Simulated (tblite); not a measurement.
## Frequency calculation, with input and output: C$_{2}$H$_{7}$Ge

C$_{2}$H$_{7}$Ge, multiplicity 2, computed with GFN2-xTB harmonic vibrations, gas phase (tblite 0.8.0).

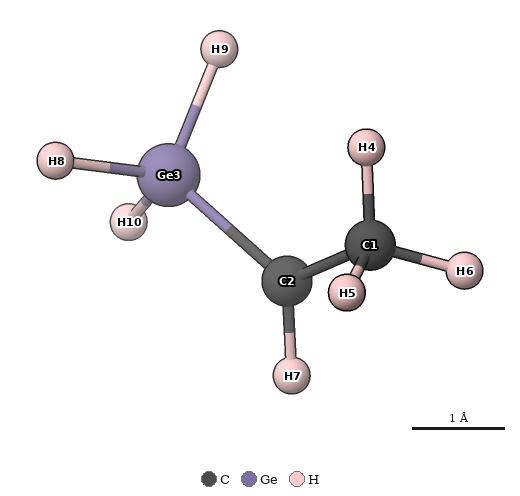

**Figure 1.** The structure (ball-and-stick view, seen at a tilt; atoms are numbered from 1 in the order of the input). Sticks mark near contacts. Bond lengths as drawn: C–C 1.48 Å, C–Ge 1.91 Å, C–H 1.08 to 1.10 Å and Ge–H 1.49 to 1.50 Å.

Input
```
{"job": {"kind": "ir", "xc": "GFN2-xTB", "basis": "xTB"}, "charge": 0, "multiplicity": 2}
C     -1.309330     0.667813    -0.217442
C     -0.251567    -0.340067    -0.449570
Ge     1.525620    -0.200894     0.231890
H     -0.999874     1.403531     0.522869
H     -1.555056     1.196430    -1.144888
H     -2.236704     0.195178     0.117526
H     -0.516071    -1.157536    -1.104664
H      2.394266     0.741549    -0.555809
H      1.513131     0.338691     1.627773
H      2.201634    -1.531183     0.217305
```

The first line tells a small driver script what to run in tblite; the rest is the geometry in Å.

Run as:
```bash
OMP_NUM_THREADS=1 python <driver script> task.json out
```

The program's output
```
mode    cm-1     km/mol
  1      51.8      0.17
  2     111.5      3.61
  3     227.6      0.08
  4     442.6      4.78
  5     493.3    117.76
  6     510.8     83.84
  7     619.9     70.31
  8     788.4    340.18
  9     833.7    125.87
 10     872.1    103.45
 11     955.9      4.07
 12     992.3     11.75
 13    1144.0      1.45
 14    1259.8     12.32
 15    1387.5     10.34
 16    1454.8      3.91
 17    1474.1      8.21
 18    1944.4    253.49
 19    2011.7    378.30
 20    2076.1    471.24
 21    2907.2     20.52
 22    2951.1     26.15
 23    3013.9     19.91
 24    3048.5     48.20
ZPE 188.849  H(298)-E 207.364  G(298)-E 110.530 kJ/mol  S 324.78 J/(mol K)
```

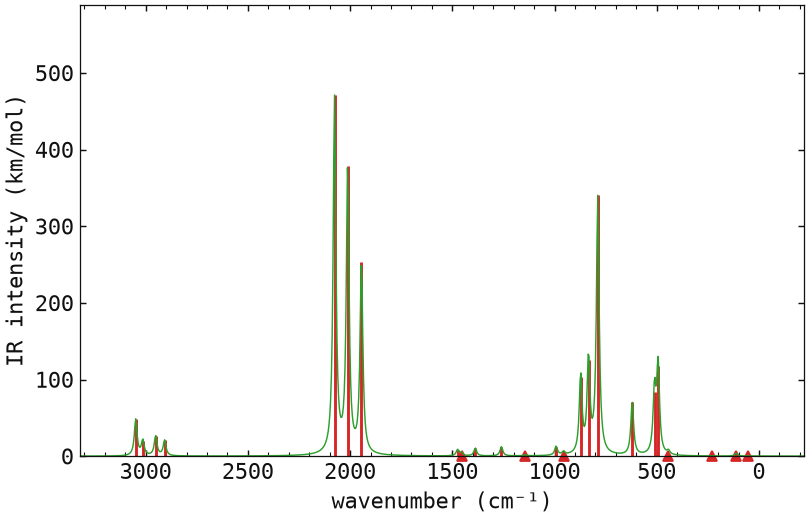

**Figure 2.** Harmonic infrared spectrum, unscaled: sticks (degenerate modes added up, dark ones marked on the axis) with a Lorentzian envelope of 16 cm⁻¹ full width, scaled to the tallest stick. 24 modes from 52 to 3048 cm⁻¹, none imaginary. The strongest line is at 2076 cm⁻¹ (471 km/mol).

Key numbers

```json
{"quantity": "outcome", "value": "converged"}
{"quantity": "total energy", "value": "−263.3923 eV"}
{"quantity": "zero-point energy", "value": "45.1360 kcal/mol"}
{"quantity": "hardware", "value": "1 CPU thread, shared host"}
{"quantity": "peak memory", "value": "0.49 GiB"}
```

Time and hardware: the GFN2-xTB harmonic vibrations run behind this (10 atoms in its input) took 0.17 s on one thread of Arm Neoverse V2. The machine was shared with other jobs.
